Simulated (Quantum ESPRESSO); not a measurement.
## FePt (c/a = 1.467) with spin–orbit coupling along several axes

Wanted: the anisotropy energy of FePt (c/a = 1.467) and its cost.

Program: Quantum ESPRESSO 7.5. Level of theory: PBE; plane waves with PseudoDojo 0.4.1 SR PBE standard potentials, then spin–orbit coupling on the fully relativistic files of the same set. Results are calculated unless marked as measured.

### 1. Starting point

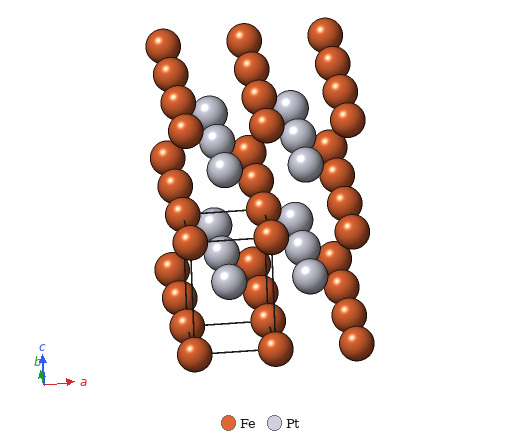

Start, viewed slightly off an axis; iron orange, platinum light grey. 2×3×2 cells are drawn. Some periodic images of atoms are drawn too.

Coordinates:

```cif
data_structure
_symmetry_space_group_name_H-M 'P 1'
_symmetry_Int_Tables_number 1
_cell_length_a 2.6581
_cell_length_b 2.6581
_cell_length_c 3.8986
_cell_angle_alpha 90.000
_cell_angle_beta 90.000
_cell_angle_gamma 90.000
_cell_volume 27.55
loop_
_atom_site_label
_atom_site_type_symbol
_atom_site_fract_x
_atom_site_fract_y
_atom_site_fract_z
_atom_site_occupancy
Fe1 Fe 0.00000 0.00000 0.00000 1
Pt2 Pt 0.50000 0.50000 0.50000 1
```

The lattice constants were typed from memory of published values and not checked against a source; the cell is strained from them at fixed volume.

### 2. Collinear run on scalar-relativistic files

pw.in

```
&CONTROL
  calculation = 'scf'
  prefix = 'pwscf'
  outdir = './tmp'
  pseudo_dir = './pseudo'
  disk_io = 'low'
/
&SYSTEM
  ibrav = 0
  celldm(1) = 8
  nat = 2
  ntyp = 2
  ecutwfc = 76
  nbnd = 26
  occupations = 'smearing'
  smearing = 'fd'
  degauss = 0.00367493
  nspin = 2
  starting_magnetization(1) = 0.175
  starting_magnetization(2) = 0
/
&ELECTRONS
  conv_thr = 4d-11
  electron_maxstep = 150
  mixing_beta = 0.3
/
ATOMIC_SPECIES
Fe     55.8450 Fe.upf
Pt    195.0840 Pt.upf
CELL_PARAMETERS alat
   0.6278929216037    0.0000000000000    0.0000000000000
   0.0000000000000    0.6278929216037    0.0000000000000
   0.0000000000000    0.0000000000000    0.9209225944715
ATOMIC_POSITIONS crystal
Fe      0.0000000000    0.0000000000    0.0000000000
Pt      0.5000000000    0.5000000000    0.5000000000
K_POINTS automatic
10 10 10 0 0 0
```

Command:

```bash
> OMP_NUM_THREADS=1 mpirun -n 8 pw.x -nk 8 -in pw.in > pw.out
```

The program printed:

```text
Program PWSCF v.7.5 starts

     Message from routine setup:
     using ibrav=0 with symmetry is DISCOURAGED, use correct ibrav instead

     K-points division:     npool     =       8
     Subspace diagonalization in iterative solution of the eigenvalue problem:

     G-vector sticks info
     --------------------
     sticks:   dense  smooth     PW     G-vecs:    dense   smooth      PW
     Sum         609     609    185                16625    16625    2863

     Using Slab Decomposition

     bravais-lattice index     =            0
     lattice parameter (alat)  =       8.0000  a.u.
     unit-cell volume          =     185.8935 (a.u.)^3
     number of atoms/cell      =            2
     number of atomic types    =            2
     number of electrons       =        34.00
     number of Kohn-Sham states=           26
     kinetic-energy cutoff     =      76.0000  Ry
     charge density cutoff     =     304.0000  Ry
     scf convergence threshold =      4.0E-11
     mixing beta               =       0.3000
     number of iterations used =            8  plain     mixing
     Exchange-correlation= PBE
                           (   1   4   3   4   0   0   0)

     celldm(1)=   8.000000  celldm(2)=   0.000000  celldm(3)=   0.000000
     celldm(4)=   0.000000  celldm(5)=   0.000000  celldm(6)=   0.000000

     crystal axes: (cart. coord. in units of alat)
               a(1) = (   0.627893   0.000000   0.000000 )
               a(2) = (   0.000000   0.627893   0.000000 )
               a(3) = (   0.000000   0.000000   0.920923 )

     reciprocal axes: (cart. coord. in units 2 pi/alat)
               b(1) = (  1.592628  0.000000  0.000000 )
               b(2) = (  0.000000  1.592628  0.000000 )
               b(3) = (  0.000000  0.000000  1.085868 )

     PseudoPot. # 1 for Fe read from file:
     Fe.upf
     Pseudo is Norm-conserving + core correction, Zval = 16.0
     Generated using ONCVPSP code by D. R. Hamann
     Using radial grid of 1426 points,  6 beta functions with:
                l(1) =   0
                l(2) =   0
                l(3) =   1
                l(4) =   1
                l(5) =   2
                l(6) =   2

     PseudoPot. # 2 for Pt read from file:
     Pt.upf
     Pseudo is Norm-conserving + core correction, Zval = 18.0
     Generated using ONCVPSP code by D. R. Hamann
     Using radial grid of 1374 points,  8 beta functions with:
                l(1) =   0
                l(2) =   0
                l(3) =   1
                l(4) =   1
                l(5) =   2
                l(6) =   2
                l(7) =   3
                l(8) =   3

     atomic species   valence    mass     pseudopotential
     Fe               16.00    55.84500     Fe( 1.00)
     Pt               18.00   195.08400     Pt( 1.00)

     Starting magnetic structure
     atomic species   magnetization
     Fe              0.175
     Pt              0.000

     16 Sym. Ops., with inversion, found

   Cartesian axes

     site n.     atom                  positions (alat units)
         1        Fe     tau(   1) = (   0.0000000   0.0000000   0.0000000  )
         2        Pt     tau(   2) = (   0.3139465   0.3139465   0.4604613  )

     number of k points=   126  Fermi-Dirac smearing, width (Ry)=  0.0037

     Number of k-points >= 100: set verbosity='high' to print them.

     Dense  grid:    16625 G-vectors     FFT dimensions: (  27,  27,  45)

     Generating pointlists ...
     new r_m :   0.2590 (alat units)  2.0720 (a.u.) for type    1
     new r_m :   0.2590 (alat units)  2.0720 (a.u.) for type    2

     Initial potential from superposition of free atoms

     starting charge      33.9995, renormalised to      34.0000
     Starting wfcs are   20 randomized atomic wfcs +    6 random wfcs

     Self-consistent Calculation

     iteration #  1     ecut=    76.00 Ry     beta= 0.30
     Davidson diagonalization with overlap
     ethr =  1.00E-02,  avg # of iterations =  4.3

     total energy              =    -510.65473692 Ry
     estimated scf accuracy    <       3.00670110 Ry

     total magnetization       =     1.40 Bohr mag/cell
     absolute magnetization    =     1.51 Bohr mag/cell

     iteration #  2     ecut=    76.00 Ry     beta= 0.30
     Davidson diagonalization with overlap
     ethr =  8.84E-03,  avg # of iterations =  1.9

     total energy              =    -511.37307562 Ry
     estimated scf accuracy    <       8.16316364 Ry

     total magnetization       =     1.40 Bohr mag/cell
     absolute magnetization    =     1.52 Bohr mag/cell

     iteration #  3     ecut=    76.00 Ry     beta= 0.30
     Davidson diagonalization with overlap
     ethr =  8.84E-03,  avg # of iterations =  1.2

     total energy              =    -511.85146723 Ry
     estimated scf accuracy    <       0.44484088 Ry

     total magnetization       =     3.20 Bohr mag/cell
     absolute magnetization    =     3.23 Bohr mag/cell

     [... further iterations left out ...]

     iteration # 12     ecut=    76.00 Ry     beta= 0.30
     Davidson diagonalization with overlap
     ethr =  1.70E-10,  avg # of iterations =  2.5

     total energy              =    -511.89347360 Ry
     estimated scf accuracy    <       0.00000004 Ry

     total magnetization       =     3.30 Bohr mag/cell
     absolute magnetization    =     3.50 Bohr mag/cell

     iteration # 13     ecut=    76.00 Ry     beta= 0.30
     Davidson diagonalization with overlap
     ethr =  1.05E-10,  avg # of iterations =  1.2

     total energy              =    -511.89347361 Ry
     estimated scf accuracy    <          1.7E-09 Ry

     total magnetization       =     3.30 Bohr mag/cell
     absolute magnetization    =     3.50 Bohr mag/cell

     iteration # 14     ecut=    76.00 Ry     beta= 0.30
     Davidson diagonalization with overlap
     ethr =  4.95E-12,  avg # of iterations =  2.0

     total energy              =    -511.89347361 Ry
     estimated scf accuracy    <          4.3E-10 Ry

     total magnetization       =     3.30 Bohr mag/cell
     absolute magnetization    =     3.50 Bohr mag/cell

     iteration # 15     ecut=    76.00 Ry     beta= 0.30
     Davidson diagonalization with overlap
     ethr =  1.27E-12,  avg # of iterations =  2.1

     Magnetic moment per site  (integrated on atomic sphere of radius R)
     atom   1 (R=0.259)  charge= 14.6629  magn=  3.0261
     atom   2 (R=0.259)  charge= 15.7485  magn=  0.3558

     End of self-consistent calculation

     Number of k-points >= 100: set verbosity='high' to print the bands.

     the Fermi energy is    20.6964 ev

!    total energy              =    -511.89347361 Ry
     estimated scf accuracy    <          3.3E-11 Ry
     smearing contrib. (-TS)   =      -0.00069670 Ry
     internal energy E=F+TS    =    -511.89277691 Ry

     The total energy is F=E-TS. E is the sum of the following terms:
     one-electron contribution =    -162.27504331 Ry
     hartree contribution      =     102.71719517 Ry
     xc contribution           =     -83.19326839 Ry
     ewald contribution        =    -369.14166038 Ry

     total magnetization       =     3.30 Bohr mag/cell
     absolute magnetization    =     3.50 Bohr mag/cell

     convergence has been achieved in  15 iterations

=------------------------------------------------------------------------------=
   JOB DONE.
=------------------------------------------------------------------------------=
```

Run time: 37 s. Hardware: 8 MPI ranks of Arm Neoverse V1, shared host; peak memory 0.64 GiB; 4.9 min of CPU time.

Spin moment in the atom's sphere by atom:

```tsv
atom	spin moment in the atom's sphere (μB)
Fe1	3.03
Pt2	0.36
```

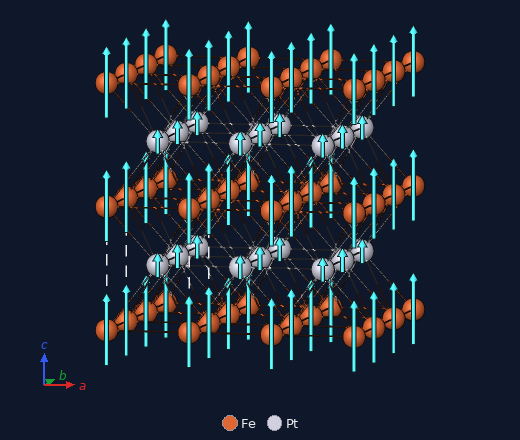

Spin moment in the atom's sphere as arrows, the longest 3.03 μB. Up and down stand for the sign. Arrows give size and sign along the axis of quantisation, drawn up and down the page. Each arrow also spans its atom, so small moments look longer than they are. 3×3×2 cells are drawn. Some periodic images of atoms are drawn too.

Numbers from this step:

```
smearing term TS       : 0.009479 eV
magnetization          : 3.305 μB
absolute magnetization : 3.504 μB
final state            : ferromagnetic
```

### 3. One pass along [001] on 10×10×10

Each pass runs in a folder of its own that holds a copy of a collinear save from that input. The collinear spin density is turned to the axis, and its potential is diagonalised once with spin–orbit coupling on fully relativistic PseudoDojo files; the sums over occupied states, with the smearing term, are then compared.

pass.in

```
&CONTROL
  calculation = 'nscf'
  prefix = 'pwscf'
  outdir = './tmp'
  pseudo_dir = './pseudo_fr'
  disk_io = 'nowf'
/
&SYSTEM
  ibrav = 0
  celldm(1) = 8
  nat = 2
  ntyp = 2
  ecutwfc = 76
  nbnd = 48
  occupations = 'smearing'
  smearing = 'fd'
  degauss = 0.00367493
  noncolin = .true.
  lspinorb = .true.
  lforcet = .true.
  starting_magnetization(1) = 0.175
  angle1(1) = 0
  angle2(1) = 0
  starting_magnetization(2) = 0
  angle1(2) = 0
  angle2(2) = 0
/
&ELECTRONS
  conv_thr = 4d-11
  electron_maxstep = 150
  mixing_beta = 0.3
  startingpot = 'file'
  startingwfc = 'random'
  diago_thr_init = 1d-09
  diago_full_acc = .true.
/
ATOMIC_SPECIES
Fe     55.8450 Fe.upf
Pt    195.0840 Pt.upf
CELL_PARAMETERS alat
   0.6278929216037    0.0000000000000    0.0000000000000
   0.0000000000000    0.6278929216037    0.0000000000000
   0.0000000000000    0.0000000000000    0.9209225944715
ATOMIC_POSITIONS crystal
Fe      0.0000000000    0.0000000000    0.0000000000
Pt      0.5000000000    0.5000000000    0.5000000000
K_POINTS automatic
10 10 10 0 0 0
```

Command:

```bash
> OMP_NUM_THREADS=1 mpirun -n 8 pw.x -nk 8 -in pass.in > pass.out
```

The program printed:

```text
[banner, memory and clock lines left out]
Program PWSCF v.7.5 starts

     Fixed quantization axis for GGA:     0.000000    0.000000    1.000000
     Message from routine setup:
     using ibrav=0 with symmetry is DISCOURAGED, use correct ibrav instead

     bravais-lattice index     =            0
     lattice parameter (alat)  =       8.0000  a.u.
     unit-cell volume          =     185.8935 (a.u.)^3
     number of atoms/cell      =            2
     number of atomic types    =            2
     number of electrons       =        34.00
     number of Kohn-Sham states=           48
     kinetic-energy cutoff     =      76.0000  Ry
     charge density cutoff     =     304.0000  Ry
     Exchange-correlation= PBE
                           (   1   4   3   4   0   0   0)
     Noncollinear calculation with spin-orbit

     [... lines left out ...]
     PseudoPot. # 1 for Fe read from file:
     Fe.upf
     Pseudo is Norm-conserving + core correction, Zval = 16.0

     PseudoPot. # 2 for Pt read from file:
     Pt.upf
     Pseudo is Norm-conserving + core correction, Zval = 18.0

     atomic species   valence    mass     pseudopotential
     Fe               16.00    55.84500     Fe( 1.00)
     Pt               18.00   195.08400     Pt( 1.00)

     16 Sym. Ops., with inversion, found

   Cartesian axes

     site n.     atom                  positions (alat units)
         1        Fe     tau(   1) = (   0.0000000   0.0000000   0.0000000  )
         2        Pt     tau(   2) = (   0.3139465   0.3139465   0.4604613  )

     number of k points=   126  Fermi-Dirac smearing, width (Ry)=  0.0037

     Number of k-points >= 100: set verbosity='high' to print them.

     Dense  grid:    16625 G-vectors     FFT dimensions: (  27,  27,  45)

     Generating pointlists ...
     new r_m :   0.2590 (alat units)  2.0720 (a.u.) for type    1
     new r_m :   0.2590 (alat units)  2.0720 (a.u.) for type    2
     Message from routine read_rhog:
     some spin components not found

 -----------
Spin angles Theta, Phi (degree) =   0.0000  0.0000
 -----------

     The potential is recalculated from file :
     [... lines left out ...]
     Starting wfcs are random

     Band Structure Calculation
     Davidson diagonalization with overlap

     ethr =  1.00E-09,  avg # of iterations = 32.4

     End of band structure calculation

     Number of k-points >= 100: set verbosity='high' to print the bands.

     the Fermi energy is    20.7655 ev
     (compare with:    20.6964 eV, computed in scf)
```

It took 54 s on 8 MPI ranks; peak memory 0.55 GiB.

### 4. One pass along [100] on 10×10×10

Edit pass.in of step 3 so:

```diff
@@ -21,6 +21,6 @@
   starting_magnetization(1) = 0.175
-  angle1(1) = 0
+  angle1(1) = 90
   angle2(1) = 0
   starting_magnetization(2) = 0
-  angle1(2) = 0
+  angle1(2) = 90
   angle2(2) = 0
```

The program printed:

```text
     [... lines left out ...]
Program PWSCF v.7.5 starts
     [... lines left out ...]
     number of atoms/cell      =            2
     [... lines left out ...]
     number of electrons       =        34.00
     number of Kohn-Sham states=           48
     kinetic-energy cutoff     =      76.0000  Ry
     charge density cutoff     =     304.0000  Ry
     [... lines left out ...]
     Noncollinear calculation with spin-orbit
     [... lines left out ...]
      8 Sym. Ops., with inversion, found
     [... lines left out ...]
     number of k points=   216  Fermi-Dirac smearing, width (Ry)=  0.0037
     [... lines left out ...]
Spin angles Theta, Phi (degree) =  90.0000  0.0000
     [... lines left out ...]
     the Fermi energy is    20.7595 ev
     (compare with:    20.6964 eV, computed in scf)
```

It took 88 s on 8 MPI ranks; peak memory 0.56 GiB.

### 5. One pass along [001] on 14×14×14

Edit pass.in of step 4 so:

```diff
@@ -21,6 +21,6 @@
   starting_magnetization(1) = 0.175
-  angle1(1) = 90
+  angle1(1) = 0
   angle2(1) = 0
   starting_magnetization(2) = 0
-  angle1(2) = 90
+  angle1(2) = 0
   angle2(2) = 0
@@ -47,2 +47,2 @@
 K_POINTS automatic
-10 10 10 0 0 0
+14 14 14 0 0 0
```

The program printed:

```text
     [... lines left out ...]
Program PWSCF v.7.5 starts
     [... lines left out ...]
     number of atoms/cell      =            2
     [... lines left out ...]
     number of electrons       =        34.00
     number of Kohn-Sham states=           48
     kinetic-energy cutoff     =      76.0000  Ry
     charge density cutoff     =     304.0000  Ry
     [... lines left out ...]
     Noncollinear calculation with spin-orbit
     [... lines left out ...]
     16 Sym. Ops., with inversion, found
     [... lines left out ...]
     number of k points=   288  Fermi-Dirac smearing, width (Ry)=  0.0037
     [... lines left out ...]
Spin angles Theta, Phi (degree) =   0.0000  0.0000
     [... lines left out ...]
     the Fermi energy is    20.7689 ev
     (compare with:    20.6964 eV, computed in scf)
```

The job ended after 2 min (8 MPI ranks; peak memory 0.56 GiB).

### 6. One pass along [100] on 14×14×14

Edit pass.in of step 5 so:

```diff
@@ -21,6 +21,6 @@
   starting_magnetization(1) = 0.175
-  angle1(1) = 0
+  angle1(1) = 90
   angle2(1) = 0
   starting_magnetization(2) = 0
-  angle1(2) = 0
+  angle1(2) = 90
   angle2(2) = 0
```

The program printed:

```text
     [... lines left out ...]
Program PWSCF v.7.5 starts
     [... lines left out ...]
     number of atoms/cell      =            2
     [... lines left out ...]
     number of electrons       =        34.00
     number of Kohn-Sham states=           48
     kinetic-energy cutoff     =      76.0000  Ry
     charge density cutoff     =     304.0000  Ry
     [... lines left out ...]
     Noncollinear calculation with spin-orbit
     [... lines left out ...]
      8 Sym. Ops., with inversion, found
     [... lines left out ...]
     number of k points=   512  Fermi-Dirac smearing, width (Ry)=  0.0037
     [... lines left out ...]
Spin angles Theta, Phi (degree) =  90.0000  0.0000
     [... lines left out ...]
     the Fermi energy is    20.7649 ev
     (compare with:    20.6964 eV, computed in scf)
```

The job ended after 3.4 min (8 MPI ranks; peak memory 0.56 GiB; 27 min of CPU time).

### 7. The smearing term

The sum of energies times occupations is what pw.x prints as eband (for fewer than 100 k points). With Fermi–Dirac smearing the quantity to compare holds −TS as well, computed here from the energies and weights in the run's XML file (meV a cell, from the first axis, mesh 14×14×14):

```tsv
axis	plain sum	−TS	free energy
[001]	0.0000	0.0000	0.0000
[100]	3.5540	-0.0305	3.5235
```

### 8. Side by side

A pass yields neither state nor moment: for the force theorem these columns are the collinear run's. Anisotropy, by row:

```tsv
way	mesh	axis	state	energy less the first axis' (meV a primitive cell)	largest spin moment (μB)	CPU time (s)
force theorem	10x10x10	[001]	ferromagnetic	0	3.026	429.5
force theorem	10x10x10	[100]	ferromagnetic	3.808	3.026	703.3
force theorem	14x14x14	[001]	ferromagnetic	0	3.026	936.5
force theorem	14x14x14	[100]	ferromagnetic	3.523	3.026	1619
```

### 9. Results

```yaml
state: ferromagnetic
largest_spin_moment: 3.03 μB
easy_axis_of_those_tried_on_this_mesh: [001]
energy_along_100_less_001_force_theorem: 3.52 meV a primitive cell, 20 MJ/m³
```

**Reading.** On 14×14×14 the smearing term changes the differences by under a twentieth of the largest. On this mesh the moments prefer [001] among the axes tried. By the force theorem the difference for the second axis goes 3.8 meV on 10×10×10 and 3.5 meV on 14×14×14, settled within a tenth between the last two meshes. Shape anisotropy is not included. The moments were started parallel in the primitive cell; if the crystal orders otherwise, its anisotropy is another. The cutoff lies under the 90 Ry that these files are usually run at.

[Logs and program files are shortened in this print: banners, set-up blocks, solver, clock and traceback lines can be left out without a mark of their own.]

[Logs are printed without paths, hosts, clocks, repeated set-up lines and the standing remarks that a program may print on its own settings, such as how far it seeks lower states.]

[Hosts, paths, dates, database ids (printed as entryN), source tags and the programs' standing remarks are cut or masked in the printed files.]

[Where a cell is said to come from a database of computed structures, the database is the Materials Project.]
